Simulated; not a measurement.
# Re: a trial structure relaxed

Where does Re go from the start given, alpha-gallium type (Cmce, No. 64)?

Program: an electronic-structure code. Level of theory: DFT PBEsol, scalar-relativistic, plane waves, PAW. These are calculated values, not measurements.

## (1) The structure to begin with

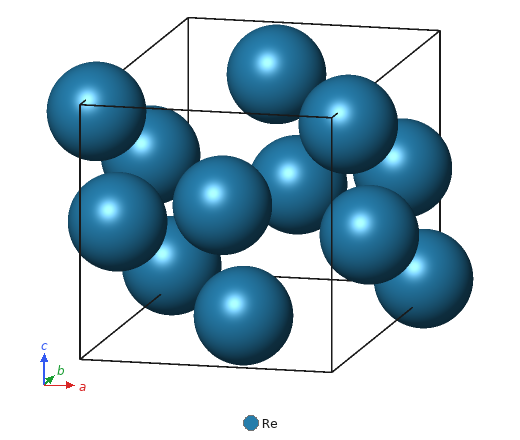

Start, viewed slightly off an axis; rhenium blue. The cell drawn here is the conventional one.

Coordinates:

```
Re
1.0
     2.09499   -3.55062    0.00000
     2.09499    3.55062    0.00000
     0.00000    0.00000    4.19555
Re
4
Direct
  0.15250 0.84750 0.07850
  0.65250 0.34750 0.42150
  0.84750 0.15250 0.92150
  0.34750 0.65250 0.57850
```

## (2) Probe: one point at the start

File input.yaml:

```yaml
crystal:
  lattice:
    - [2.0949888816, -3.550617643, 0.0]
    - [2.0949888816, 3.550617643, 0.0]
    - [0.0, 0.0, 4.195551148]
  atoms:
    - { symbol: Re, position: [0.1525, 0.8475, 0.0785] }
    - { symbol: Re, position: [0.6525, 0.3475, 0.4215] }
    - { symbol: Re, position: [0.8475, 0.1525, 0.9215] }
    - { symbol: Re, position: [0.3475, 0.6525, 0.5785] }
basis:
  ecutwfc: 420
kpoints:
  mp_grid: { grid: [6, 6, 4] }
hamiltonian:
  xc: pbesol
scf:
  occupations: { method: gaussian, width: 0.1 }
  lower_state_search: "off"
output:
  forces: true
  stress: true
  eigenvalues: true
```

Log, cut to the lines that bear on the results:

```text
[...]
SCF converged after 6 iterations
Free energy (F): -42943.806248 eV
[...]
E sigma→0 (E₀):  -42943.794792 eV
Entropy (-TS):   -0.022912 eV (-5.728 meV/atom)
Fermi energy:    22.485146 eV
[...]
--- Forces (eV/Å), atoms counted from 1 ---
  atom   1  Re     0.00000000    -1.16664419    -0.11739434
  atom   2  Re     0.00000000    -1.16664419     0.11739434
  atom   3  Re     0.00000000     1.16664419     0.11739434
  atom   4  Re     0.00000000     1.16664419    -0.11739434
[...]
--- Stress (GPa, compression-positive) ---
       32.576689       0.000000       0.000000
        0.000000      54.845709       0.000000
        0.000000       0.000000      34.753092
  P = ⅓ Tr σ = 40.7252 GPa (407.252 kbar)
--- Band table (eV; the first three rows and the last of 39) ---
[...]
```

Wall time 1.8 s (1 thread of an x86-64 CPU, shared host); peak memory 0.39 GiB.

From the probe: pressure 40.7 GPa, largest force 1.17 eV/Å, gap on this mesh none (metal). With stress or forces this large, a rough relaxation on a coarse mesh goes ahead of the careful one.

## (3) A loose first relaxation

Changes to input.yaml since step 2:

```diff
@@ -23 +23,6 @@
   eigenvalues: true
+relax:
+  adjacent_minimum: "off"
+  f_tol: 0.04
+  max_steps: 70
+  cell: { stress_tol: 0.4 }
```

Log:

```text
Warning: RAYON_NUM_THREADS=1 ignored (pool sized by the plan → 1); use --threads N
Engine: dft, x86_64-unknown-linux-gnu
Pseudopotentials: kind: paw
Pseudopotential: Re, paw, valence charge 15, recommended cutoff 420 eV (normal), Re.paw
Functional definition: PBEsol
  exchange = pbesol_x
  correlation = pbesol_c
Crystal: 4 atoms, lattice volume = 62.417 Å³
Basis set: ecut = 420 eV, 1195 PW (Γ), exchange–correlation on 60×60×60 points (8 copies of the dense FFT grid, shifted against one another)
Bands: 36, of which v1, the nominal top of the filled ones, is band 30 counted from 1 (29 counted from 0)
Symmetry: 8 space group operations
Space group: Cmce (ITA 64), of the structure as read, at distance tolerance 4.0e-5 Å
k-points: 39 of 144
Non-local potential: Re, projectors of the file, l = 0: 3, l = 1: 2, l = 2: 2, l = 3: 1
PAW form: soft (Blöchl's): semilocal exchange-correlation on the pseudo side does not see the compensation charge
PAW frozen core: Re, regenerated for the run's functional, and the local potential with it (the file was generated under x = pbe(κ = 0.804, μ = 0.2195149727645171), c = pbe(β = 0.06672455060314922))
PAW one-centre angular grid: Re, 590 points (default); XC on 64 Gauss nodes
Initial density: superposition of atomic densities (neutral atoms: chi_scale 0, normalization atom), corrected by the library's trained network
Initial wavefunctions: pseudopotential atomic-orbital guess
Functional: x = pbesol(κ = 0.804, μ = 0.12345679012345678), c = pbesol(β = 0.046)
SCF iter   1: F=—  HF=-42943.854994 eV  |F-HF|=—  |Δ(HF+E_count)|=         —  Δρ=1.78e-2  dr2=1.31e-1  ethr=1.77e-3  ⟨swp⟩=5.4  Hψ=5058  notcnv=0
preconditioner: auto → Kerker (q_TF=auto, 2.710 Å⁻¹)  [metal: Δε(μ)=0.018 eV  Ē_g=5.604 eV  σ=0.100 eV  W_gap=0.10  n_scr=20 (ndim 8)  ℏωp=24.9 eV  f_vac=0.000  D(μ)=4.50/eV (n_scr^D=58)]
SCF iter   2: F=—  HF=-42943.819480 eV  |F-HF|=—  |Δ(HF+E_count)|=   3.55e-2  Δρ=9.49e-3  dr2=3.92e-2  ethr=2.18e-4  ⟨swp⟩=1.1  Hψ=1718  notcnv=0
SCF iter   3: F=—  HF=-42943.806277 eV  |F-HF|=—  |Δ(HF+E_count)|=   1.32e-2  Δρ=9.90e-4  dr2=3.31e-4  ethr=6.54e-5  ⟨swp⟩=2.3  Hψ=2107  notcnv=0
SCF iter   4: F=—  HF=-42943.806262 eV  |F-HF|=—  |Δ(HF+E_count)|=   1.41e-5  Δρ=1.41e-4  dr2=8.88e-6  ethr=5.52e-7  ⟨swp⟩=2.2  Hψ=2125  notcnv=0
SCF iter   5: F=—  HF=-42943.806248 eV  |F-HF|=—  |Δ(HF+E_count)|=   1.43e-5  Δρ=3.00e-5  dr2=3.72e-7  ethr=1.48e-8  ⟨swp⟩=2.5  Hψ=2089  notcnv=0
SCF iter   6: F=-42943.806248 eV  HF=-42943.806248 eV  |F-HF|=1.87e-9  |Δ(HF+E_count)|=   4.03e-8  Δρ=4.97e-6  dr2=1.54e-8  ethr=1.67e-10  ⟨swp⟩=7.6  Hψ=5406  notcnv=0
SCF 1 converged in 6 iterations: F = -42943.806248 eV  dr2 = 1.54e-8
relax step   1: F+E_penalty+E_count = -42943.80624817 eV  Δ(F+E_penalty+E_count) = +0.000e0 eV  max|allowed force component| = 1.167e0 eV/Å  Δτ_max = 0.0000 Å  P = +40.725 GPa  Ω = 62.417 Å³  (6 SCF iters, dr2 threshold 1.00e-7 eV, accepted)
Crystal: 4 atoms, lattice volume = 69.854 Å³
Basis set: ecut = 420 eV, 1353 PW (Γ), exchange–correlation on 60×60×60 points (8 copies of the dense FFT grid, shifted against one another)
Initial density: handed on by an earlier stage of this run
Initial wavefunctions: those handed on with the density
iter 1 solved again at ethr=8.55e-5 eV; its pass at ethr=3.10e-3 eV (dr2=5.13e-2 eV) is discarded
SCF iter   1: F=—  HF=-42944.805777 eV  |F-HF|=—  |Δ(HF+E_count)|=         —  Δρ=8.16e-3  dr2=5.14e-2  ethr=8.55e-5  ⟨swp⟩=1.8  Hψ=6595  notcnv=0
preconditioner: auto → Kerker (q_TF=auto, 2.660 Å⁻¹)  [metal: Δε(μ)=0.038 eV  Ē_g=4.920 eV  σ=0.100 eV  W_gap=0.21  n_scr=20 (ndim 8)  ℏωp=23.5 eV  f_vac=0.000  D(μ)=6.00/eV (n_scr^D=70)]
SCF iter   2: F=—  HF=-42944.798793 eV  |F-HF|=—  |Δ(HF+E_count)|=   6.98e-3  Δρ=4.95e-3  dr2=2.21e-2  ethr=8.55e-5  ⟨swp⟩=1.0  Hψ=1404  notcnv=0
SCF iter   3: F=—  HF=-42944.792105 eV  |F-HF|=—  |Δ(HF+E_count)|=   6.69e-3  Δρ=9.88e-4  dr2=1.01e-3  ethr=3.69e-5  ⟨swp⟩=2.0  Hψ=1951  notcnv=0
SCF iter   4: F=—  HF=-42944.791929 eV  |F-HF|=—  |Δ(HF+E_count)|=   1.76e-4  Δρ=1.97e-4  dr2=1.83e-5  ethr=1.69e-6  ⟨swp⟩=2.0  Hψ=1955  notcnv=0
SCF iter   5: F=—  HF=-42944.791932 eV  |F-HF|=—  |Δ(HF+E_count)|=   3.84e-6  Δρ=5.57e-5  dr2=2.32e-6  ethr=3.05e-8  ⟨swp⟩=2.0  Hψ=1954  notcnv=0
SCF iter   6: F=-42944.791933 eV  HF=-42944.791933 eV  |F-HF|=1.31e-10  |Δ(HF+E_count)|=   3.11e-7  Δρ=8.13e-6  dr2=4.55e-8  ethr=6.67e-10  ⟨swp⟩=5.2  Hψ=5244  notcnv=0
SCF 2 converged in 6 iterations: F = -42944.791933 eV  dr2 = 4.55e-8
relax step   2: F+E_penalty+E_count = -42944.79193271 eV  Δ(F+E_penalty+E_count) = -9.857e-1 eV  max|allowed force component| = 7.015e-1 eV/Å  Δτ_max = 0.0181 Å  P = +0.389 GPa  Ω = 69.854 Å³  energy of the carried Pulay correction = -6.320e-3 eV  (6 SCF iters, dr2 threshold 4.00e-7 eV, accepted)
Crystal: 4 atoms, lattice volume = 69.720 Å³
Basis set: ecut = 420 eV, 1357 PW (Γ), exchange–correlation on 60×60×60 points (8 copies of the dense FFT grid, shifted against one another)
iter 1 solved again at ethr=7.42e-5 eV; its pass at ethr=3.10e-3 eV (dr2=4.45e-2 eV) is discarded
SCF iter   1: F=—  HF=-42945.136972 eV  |F-HF|=—  |Δ(HF+E_count)|=         —  Δρ=1.16e-2  dr2=4.43e-2  ethr=7.42e-5  ⟨swp⟩=1.5  Hψ=7195  notcnv=0
preconditioner: auto → Kerker (q_TF=auto, 2.661 Å⁻¹)  [metal: Δε(μ)=0.022 eV  Ē_g=4.913 eV  σ=0.100 eV  W_gap=0.13  n_scr=20 (ndim 8)  ℏωp=23.5 eV  f_vac=0.000  D(μ)=4.53/eV (n_scr^D=58)]
SCF iter   2: F=—  HF=-42945.130134 eV  |F-HF|=—  |Δ(HF+E_count)|=   6.84e-3  Δρ=6.67e-3  dr2=1.66e-2  ethr=7.39e-5  ⟨swp⟩=1.0  Hψ=1404  notcnv=0
SCF iter   3: F=—  HF=-42945.126515 eV  |F-HF|=—  |Δ(HF+E_count)|=   3.62e-3  Δρ=7.05e-4  dr2=2.21e-4  ethr=2.77e-5  ⟨swp⟩=2.2  Hψ=2026  notcnv=0
SCF iter   4: F=—  HF=-42945.126495 eV  |F-HF|=—  |Δ(HF+E_count)|=   1.95e-5  Δρ=1.18e-4  dr2=1.28e-5  ethr=3.69e-7  ⟨swp⟩=2.5  Hψ=2243  notcnv=0
SCF iter   5: F=—  HF=-42945.126495 eV  |F-HF|=—  |Δ(HF+E_count)|=   7.61e-7  Δρ=3.67e-5  dr2=1.22e-6  ethr=2.14e-8  ⟨swp⟩=2.3  Hψ=1892  notcnv=0
SCF iter   6: F=-42945.126495 eV  HF=-42945.126495 eV  |F-HF|=4.22e-10  |Δ(HF+E_count)|=   5.03e-8  Δρ=7.59e-6  dr2=3.57e-8  ethr=6.67e-10  ⟨swp⟩=5.1  Hψ=5159  notcnv=0
SCF 3 converged in 6 iterations: F = -42945.126495 eV  dr2 = 3.57e-8
relax step   3: F+E_penalty+E_count = -42945.12649465 eV  Δ(F+E_penalty+E_count) = -3.346e-1 eV  max|allowed force component| = 2.950e-1 eV/Å  Δτ_max = 0.0659 Å  P = -3.483 GPa  Ω = 69.720 Å³  energy of the carried Pulay correction = -6.212e-3 eV  (6 SCF iters, dr2 threshold 4.00e-7 eV, accepted)
[... from here on, the SCF cycles and remarks between the steps are left out ...]
relax step   4: F+E_penalty+E_count = -42945.44299309 eV  Δ(F+E_penalty+E_count) = -3.165e-1 eV  max|allowed force component| = 1.920e-1 eV/Å  Δτ_max = 0.0739 Å  P = -5.372 GPa  Ω = 68.449 Å³  energy of the carried Pulay correction = -5.181e-3 eV  (6 SCF iters, dr2 threshold 4.00e-7 eV, accepted)
relax step   5: F+E_penalty+E_count = -42945.53913736 eV  Δ(F+E_penalty+E_count) = -9.614e-2 eV  max|allowed force component| = 6.417e-1 eV/Å  Δτ_max = 0.0608 Å  P = +0.236 GPa  Ω = 65.173 Å³  energy of the carried Pulay correction = -2.428e-3 eV  (6 SCF iters, dr2 threshold 4.00e-7 eV, accepted)
relax step   6: F+E_penalty+E_count = -42945.60047498 eV  Δ(F+E_penalty+E_count) = -6.134e-2 eV  max|allowed force component| = 1.818e-1 eV/Å  Δτ_max = 0.0367 Å  P = +1.230 GPa  Ω = 65.732 Å³  energy of the carried Pulay correction = -2.908e-3 eV  (6 SCF iters, dr2 threshold 4.00e-7 eV, accepted)
relax step   7: F+E_penalty+E_count = -42945.61531189 eV  Δ(F+E_penalty+E_count) = -1.484e-2 eV  max|allowed force component| = 8.377e-2 eV/Å  Δτ_max = 0.0126 Å  P = +0.398 GPa  Ω = 65.730 Å³  energy of the carried Pulay correction = -2.906e-3 eV  (6 SCF iters, dr2 threshold 4.00e-7 eV, accepted)
relax step   8: F+E_penalty+E_count = -42945.61642865 eV  Δ(F+E_penalty+E_count) = -1.117e-3 eV  max|allowed force component| = 7.598e-2 eV/Å  Δτ_max = 0.0045 Å  P = -0.225 GPa  Ω = 65.918 Å³  energy of the carried Pulay correction = -3.066e-3 eV  (6 SCF iters, dr2 threshold 4.00e-7 eV, accepted)
relax step   9: F+E_penalty+E_count = -42945.61708641 eV  Δ(F+E_penalty+E_count) = -6.578e-4 eV  max|allowed force component| = 3.383e-2 eV/Å  Δτ_max = 0.0051 Å  P = +0.460 GPa  Ω = 65.838 Å³  energy of the carried Pulay correction = -2.997e-3 eV  (6 SCF iters, dr2 threshold 4.00e-7 eV, accepted)
relax step  10: F+E_penalty+E_count = -42945.61724403 eV  Δ(F+E_penalty+E_count) = -1.576e-4 eV  max|allowed force component| = 3.240e-3 eV/Å  Δτ_max = 0.0016 Å  P = +0.009 GPa  Ω = 65.924 Å³  energy of the carried Pulay correction = -3.071e-3 eV  (6 SCF iters, dr2 threshold 4.00e-7 eV, accepted)
relax step  11: F+E_penalty+E_count = -42945.66915169 eV  Δ(F+E_penalty+E_count) = -5.191e-2 eV  max|allowed force component| = 3.616e-2 eV/Å  Δτ_max = 0.0000 Å  P = +1.175 GPa  Ω = 65.924 Å³  stress off target by 3.29e0 GPa  SCF on the basis re-selected at this cell (its energy is not comparable with the rows above)  (6 SCF iters)
relax step  12: F+E_penalty+E_count = -42945.67727835 eV  Δ(F+E_penalty+E_count) = -8.127e-3 eV  max|allowed force component| = 3.099e-2 eV/Å  Δτ_max = 0.0070 Å  P = +0.162 GPa  Ω = 65.987 Å³  energy of the carried Pulay correction = -4.811e-5 eV  (6 SCF iters, dr2 threshold 4.00e-7 eV, accepted)
iter 1 solved again at ethr=7.69e-8 eV; its pass at ethr=3.10e-3 eV (dr2=4.62e-5 eV) is discarded
SCF iter   1: F=—  HF=-42945.677310 eV  |F-HF|=—  |Δ(HF+E_count)|=         —  Δρ=4.86e-5  dr2=1.50e-7  ethr=7.69e-8  ⟨swp⟩=3.8  Hψ=8580  notcnv=0
preconditioner: auto → Kerker (q_TF=auto, 2.685 Å⁻¹)  [metal: Δε(μ)=0.038 eV  Ē_g=5.025 eV  σ=0.100 eV  W_gap=0.21  n_scr=20 (ndim 8)  ℏωp=24.2 eV  f_vac=0.000  D(μ)=4.17/eV (n_scr^D=42)]
SCF iter   2: F=—  HF=-42945.677305 eV  |F-HF|=—  |Δ(HF+E_count)|=   4.88e-6  Δρ=2.51e-5  dr2=3.89e-8  ethr=2.49e-10  ⟨swp⟩=2.0  Hψ=2284  notcnv=0
iter 3 did not close the SCF: its close was put off for the readings that it lacked (scf_convergence_deferred on its scf_iter line)
SCF iter   3: F=-42945.677305 eV  HF=-42945.677305 eV  |F-HF|=8.73e-11  |Δ(HF+E_count)|=   4.13e-8  Δρ=1.10e-6  dr2=3.25e-10  ethr=6.48e-11  ⟨swp⟩=2.6  Hψ=2585  notcnv=0
iter 4 did not close the SCF: its close was put off for the readings that it lacked (scf_convergence_deferred on its scf_iter line)
SCF iter   4: F=-42945.677305 eV  HF=-42945.677305 eV  |F-HF|=7.28e-12  |Δ(HF+E_count)|=  2.18e-11  Δρ=1.38e-7  dr2=1.06e-11  ethr=1.00e-12  ⟨swp⟩=1.9  Hψ=1743  notcnv=0
iter 5 did not close the SCF: its close was put off for the readings that it lacked (scf_convergence_deferred on its scf_iter line)
SCF iter   5: F=-42945.677305 eV  HF=-42945.677305 eV  |F-HF|=2.91e-11  |Δ(HF+E_count)|=  2.18e-11  Δρ=5.34e-8  dr2=2.07e-12  ethr=1.00e-12  ⟨swp⟩=1.0  Hψ=1404  notcnv=0
iter 6 did not close the SCF: its close was put off for the readings that it lacked (scf_convergence_deferred on its scf_iter line)
SCF iter   6: F=-42945.677305 eV  HF=-42945.677305 eV  |F-HF|=1.46e-11  |Δ(HF+E_count)|=  1.46e-11  Δρ=7.69e-9  dr2=3.80e-14  ethr=1.00e-12  ⟨swp⟩=1.0  Hψ=1404  notcnv=0
SCF iter   7: F=-42945.677305 eV  HF=-42945.677305 eV  |F-HF|=2.18e-11  |Δ(HF+E_count)|=  3.64e-11  Δρ=1.95e-9  dr2=3.97e-15  ethr=1.00e-12  ⟨swp⟩=1.0  Hψ=2964  notcnv=0
SCF 13 converged in 7 iterations: F = -42945.677305 eV  dr2 = 3.97e-15
relax step  13: F+E_penalty+E_count = -42945.67730487 eV  Δ(F+E_penalty+E_count) = -2.652e-5 eV  max|allowed force component| = 3.097e-2 eV/Å  Δτ_max = 0.0000 Å  P = +0.162 GPa  Ω = 65.987 Å³  stress off target by 3.76e-1 GPa  SCF on the basis re-selected at this cell (its energy is not comparable with the rows above)  (7 SCF iters)
basis re-selected at this cell: Δ(F+E_penalty+E_count) = -2.652e-5 eV, ΔP = -0.000 GPa vs the last step (what re-selecting the basis moved, of the pressure what is left beyond the Pulay correction that the steps carried, after the strain that the cell walked since its last selection, with what the two solves' SCF thresholds leave and, on support functions, any second-order correction that the steps lacked; it is no measure of the basis error at this ecutwfc). This SCF's stress stands 3.76e-1 GPa from its target on what of the cell is left free (relax.cell.stress_tol is 4.00e-1 GPa) and its largest allowed force component is 3.10e-2 eV/Å (relax.f_tol is 4.00e-2 eV/Å): within both
SCF converged after 7 iterations
Free energy (F): -42945.677305 eV
Harris-Foulkes:  -42945.677305 eV  (|F-HF|=2.18e-11)
Internal energy: -42945.656463 eV  (E = F + TS)
E sigma→0 (E₀):  -42945.666884 eV
Entropy (-TS):   -0.020842 eV (-5.211 meV/atom)
Fermi energy:    21.026483 eV
--- Per-component energies (eV) ---
  E_band       = -470.212073
  E_kinetic    = 2165.024993
  E_local      = -3802.049507  (includes V_loc(G=0)·N_el)
  E_nonlocal   = 209.997275
  E_hartree    = 1377.169395
  E_xc         = -1602.210580
  E_vxc        = -1212.675346  (∫ρ·V_xc dr)
  E_paw        = -34125.765235  (= ΣΔE_a)
  E_vpaw       = -584.847984  (= ΣTr[D̂ρ^β])
  E_aug_tail   = -0.000296  (compensation charges beyond the density's cutoff)
  E_ewald      = -7168.755554
  E_core_change = 0.933046  (= ΣΔE_core)
  E_smearing   = -0.020842  (= −TS)
  E_closure    = 0.000000  (closes the sum)
  Σ components = -42945.677305   (vs F -42945.677305, Δ=0.00e0)
--- Forces (eV/Å), atoms counted from 1 ---
  atom   1  Re    -0.00000000    -0.02775357    -0.03097438
  atom   2  Re    -0.00000000    -0.02775357     0.03097438
  atom   3  Re     0.00000000     0.02775357     0.03097438
  atom   4  Re     0.00000000     0.02775357    -0.03097438
  max |Σ_I F_I| component: 3.47e-18 eV/Å
--- Stress (GPa, compression-positive) ---
        0.208424      -0.000000       0.000000
       -0.000000       0.376065       0.000000
        0.000000       0.000000      -0.097973
  P = ⅓ Tr σ = 0.1622 GPa (1.622 kbar)
--- Band table (eV; the first three rows and the last of 39) ---
  k-point 0: bands = ["-58.9052", "-58.7407", "-58.7289", "-58.6643", "-21.5130", "-21.2719", "-21.2394", "-21.0307", "-20.9332", "-20.7063", "-20.5039", "-20.4118", "-20.2758", "-20.2060", "-20.1856", "-20.0370", "11.7367", "15.1660", "15.3822", "16.0964", "16.1733", "16.2709", "16.9520", "18.3800", "18.9411", "19.0008", "19.6792", "20.9175", "21.0408", "22.0984", "22.2527", "22.4353", "22.4612", "22.9743", "24.2775", "25.2920"]
  k-point 1: bands = ["-58.8864", "-58.7826", "-58.7015", "-58.6684", "-21.4653", "-21.2606", "-21.2033", "-20.9741", "-20.9483", "-20.7574", "-20.5527", "-20.4202", "-20.3567", "-20.2590", "-20.1332", "-20.0165", "12.5885", "15.3857", "15.9324", "16.6192", "16.6418", "16.7733", "17.1726", "18.5863", "18.9232", "19.0406", "19.4737", "19.5464", "20.9331", "21.0410", "21.0750", "21.6490", "21.7833", "23.3614", "23.9107", "24.1097"]
  k-point 2: bands = ["-58.8388", "-58.8388", "-58.6806", "-58.6806", "-21.3542", "-21.3542", "-21.0514", "-21.0514", "-20.8443", "-20.8443", "-20.5350", "-20.5350", "-20.3681", "-20.3681", "-20.0374", "-20.0374", "14.6120", "14.6120", "16.8019", "16.8019", "17.3859", "17.3859", "18.2234", "18.2234", "18.7574", "18.7574", "18.9607", "18.9607", "19.9535", "19.9535", "21.0358", "21.0358", "21.7588", "21.7588", "23.0540", "23.0540"]
  k-point 38: bands = ["-58.8086", "-58.8086", "-58.7113", "-58.7113", "-21.1016", "-21.1016", "-21.0986", "-21.0986", "-20.8815", "-20.8815", "-20.5827", "-20.5827", "-20.3153", "-20.3153", "-20.2239", "-20.2239", "15.8680", "15.8680", "16.5061", "16.5061", "16.8272", "16.8272", "16.9010", "16.9010", "18.2663", "18.2663", "18.4397", "18.4397", "21.1597", "21.1597", "21.6695", "21.6695", "22.4508", "22.4508", "23.1151", "23.1151"]
--- Relaxed structure (11 steps of the walk, 11 accepted, 2 SCFs on fresh bases) ---
  F+E_penalty+E_count = -42945.67730487 eV   max|allowed force component| = 3.097e-2 eV/Å   (the final SCF, on the basis selected at the relaxed cell)
  cell:  # Å, volume = 65.9874 Å³
    - [1.9435661655257, -4.272298013161759, -2.9628527523432214e-17]
    - [1.9435661655257, 4.272298013161759, 2.96285275234322e-17]
    - [-1.792574838415058e-32, 3.5010247557789657e-17, 3.973473445783884]
  atoms:
    - { symbol: Re, position: [0.14278628006348082, 0.8572137199365191, 0.04396949889840042] }
    - { symbol: Re, position: [0.6427862800634808, 0.35721371993651907, 0.45603050110159954] }
    - { symbol: Re, position: [0.8572137199365191, 0.14278628006348082, 0.9560305011015997] }
    - { symbol: Re, position: [0.35721371993651907, 0.6427862800634808, 0.5439694988984003] }
```

Run time: 28 s. Hardware: 1 thread of an x86-64 CPU, shared host; peak memory 0.41 GiB.

Relaxation path:

```
step  E - E(step 1) (eV/cell)  largest force component (eV/Å)  pressure (GPa)  volume (Å³)
   1                   0.0000                          1.1666           40.73        62.42
   2                  -0.9857                          0.7015            0.39        69.85
   3                  -1.3202                          0.2950           -3.48        69.72
   4                  -1.6367                          0.1920           -5.37        68.45
   5                  -1.7329                          0.6417            0.24        65.17
   6                  -1.7942                          0.1818            1.23        65.73
   7                  -1.8091                          0.0838            0.40        65.73
   8                  -1.8102                          0.0760           -0.22        65.92
   9                  -1.8108                          0.0338            0.46        65.84
  10                  -1.8110                          0.0032            0.01        65.92
  11                  -1.8629                          0.0362            1.17        65.92
  12                  -1.8710                          0.0310            0.16        65.99
  13                  -1.8711                          0.0310            0.16        65.99
```

Step 1 is the start. Steps 11, 13 each repeat the geometry before them on a plane-wave basis chosen anew, so the energy can jump there without any move.

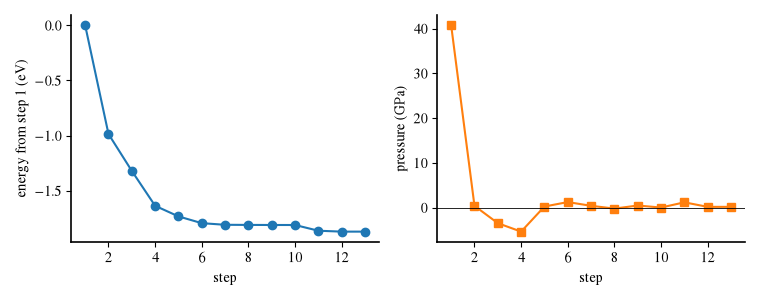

Energy and pressure along the relaxation.

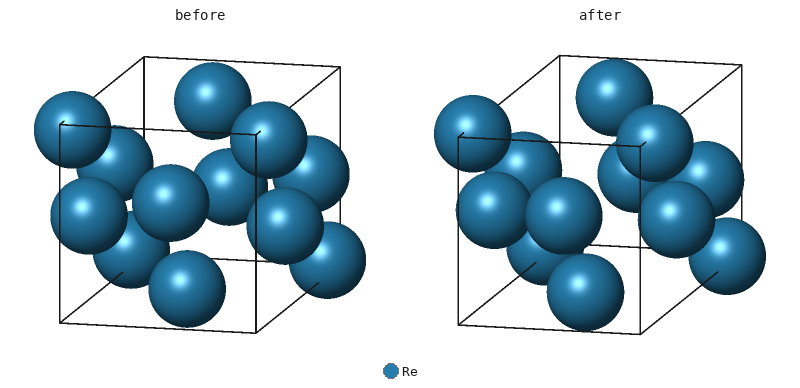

Before and after, at one scale.

Lengths and angles in the start's conventional setting:

|  | before | after | change |
| --- | --- | --- | --- |
| a (Å) | 4.190 | 3.887 | -7.2 % |
| b (Å) | 7.101 | 8.545 | +20.3 % |
| c (Å) | 4.196 | 3.973 | -5.3 % |
| volume (Å³/atom) | 15.60 | 16.50 | +5.7 % |
| shortest distance (Å) | 2.264 | 2.465 | +8.9 % |
| space group (0.01 Å) | Cmce | Cmce | same |

The run keeps the 8 symmetry operations of the start, so it could not have lowered the symmetry.

[end of part 1 of 2]
